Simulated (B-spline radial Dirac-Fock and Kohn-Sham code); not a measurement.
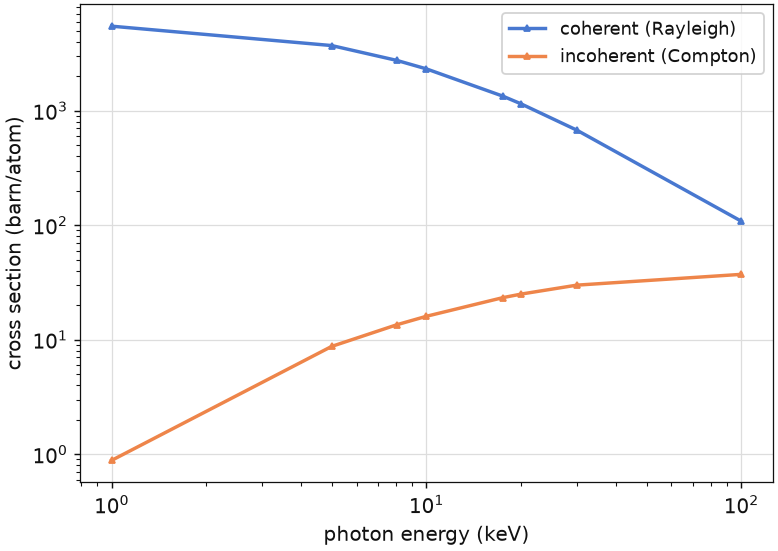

Coherent and incoherent photon scattering cross sections against photon energy, computed at the marked points and joined by straight lines. The figure is for americium in charge state +3 (Am³⁺), configuration [Rn] 5f4 6d2, which is not the ground configuration. Computed with a B-spline radial code: Thomson × f² and Klein–Nishina × S on Dirac–Fock densities, without anomalous dispersion.

> What are the two cross sections at 20.00 keV?

Coherent 1150 b, incoherent 25.0 b.
